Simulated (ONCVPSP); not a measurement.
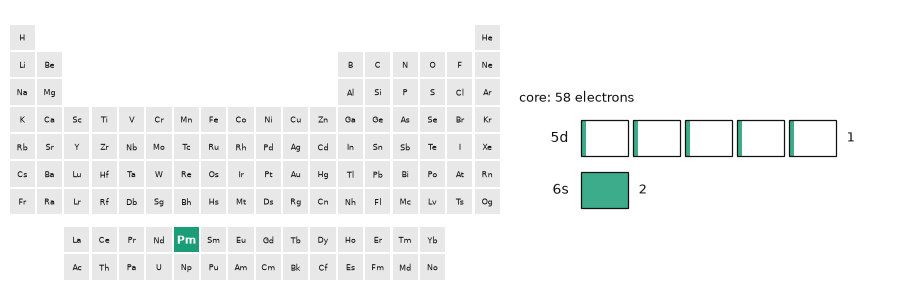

Left, the place of promethium in the periodic table; right, the valence shells of the reference configuration: a box for each of the 2l + 1 orbitals, shaded by the share of the shell that is filled, with the electron count at the right. The shells are those of the unaltered input.

**Run report: Pm, pseudopotential generation**

Promethium (Pm, Z = 61), core [Xe] 4f4, reference valence 5d1 6s2, valence charge 3. (This line and the method describe the unaltered input from which the odd one was made.) Level asked for: ONCV potential, LDA (Perdew-Wang 92), non-relativistic, made with ONCVPSP 4.0.1.

## Input file
```
# ATOM AND REFERENCE CONFIGURATION
# atsym  z   nc   nv     iexc    psfile
  Pm 61.00   12    2  -001012      upf
#
#   n    l    f
    1    0    2.00
    2    0    2.00
    2    1    6.00
    3    0    2.00
    3    1    6.00
    3    2   10.00
    4    0    2.00
    4    1    6.00
    4    2   10.00
    4    3    4.00
    5    0    2.00
    5    1    6.00
    5    2    1.00
    6    0    2.00
#
# PSEUDOPOTENTIAL AND OPTIMIZATION
# lmax
    2
#
#   l,   rc,      ep,       ncon, nbas, qcut
    0    4.00    0.00    4    7   40.00
    1    3.40    0.11    5   10    2.10
    2    2.50    0.00    3    6    3.60
#
# LOCAL POTENTIAL
# lloc, lpopt,  rc(5),   dvloc0
    4    5    2.45    1.00
#
# VANDERBILT-KLEINMAN-BYLANDER PROJECTORs
# l, nproj, debl
    0    2    1.60
    1    2    2.30
    2    2    1.30
#
# MODEL CORE CHARGE
# icmod, fcfact, rcfact
    0    0.00    0.00
#
# LOG DERIVATIVE ANALYSIS
# epsh1, epsh2, depsh
   -2.00    5.00    0.02
#
# OUTPUT GRID
# rlmax, drl
    6.00    0.01
#
# TEST CONFIGURATIONS
# ncnf
    4
# nvcnf
#   n    l    f
    2
    5    2    1.00
    6    0    1.00
#
    2
    5    2    1.00
    6    0    0.00
#
    2
    5    2    1.00
    6    0    1.50
#
    2
    5    2    0.00
    6    0    2.00
#
```

The log's header says scalar-relativistic, as this program prints it for non-relativistic runs too.

Run as:
```bash
oncvpspnr.x < Pm.dat > Pm.out
```

## The program's output (extracts)
```
ONCVPSP  (Optimized Norm-Conservinng Vanderbilt PSeudopotential)
scalar-relativistic version 4.0.1

#   n    l    f        energy (Ha)
    1    0    2.00    -1.5632357E+03
    2    0    2.00    -2.4625164E+02
    2    1    6.00    -2.3373130E+02
    3    0    2.00    -5.3746264E+01
    3    1    6.00    -4.8236592E+01
    3    2   10.00    -3.7936687E+01
    4    0    2.00    -1.0707498E+01
    4    1    6.00    -8.6013295E+00
    4    2   10.00    -4.8679424E+00
    4    3    4.00    -4.2725418E-01
    5    0    2.00    -1.4926824E+00
    5    1    6.00    -9.1763960E-01
    5    2    1.00    -1.3529750E-01
    6    0    2.00    -1.3893136E-01

Reference configufation results
  iterations    25
  all-electron total energy (Ha)   -9.65125842D+03

Begin loop to  construct optimized pseudo wave functions
and semi-local pseudopoentials for all angular momenta

   Wellstate for l =  0  n =  9
     eigenvalue =   1.4611
     asymptotic potential =   1.9611
     half-point radius =  7.4015

Calculating optimized projector #   1

 for l=   0

    Fraction of norm inside rc  0.459347
    Optimizing pswf for qcut=  40.00 a_B^-1,  ecut= 800.00 Ha
    Residual kinetic energy error= -1.35-311 Ha
 ERROR pspot:  first pseudo wave function has node,          program will stop
 ERROR pspot: try changing psp parameters for this l
```

## What the run reported

- outcome: ended with an error
- hardware: 1 CPU thread, shared host
- wall time: 0.53 s

## Diagnosis

This input holds a deliberate fault: qcut of l = 0 set to 40.00. The generator stopped with the message “ERROR pspot: first pseudo wave function has node, program will stop”. In words: the optimised pseudo-wave of the first projector has a node, so the radial equation cannot be inverted for a potential. The open f shell is frozen into the core, so the potential fits one valence alone and carries no f magnetism. It was at work on the s channel when it stopped.
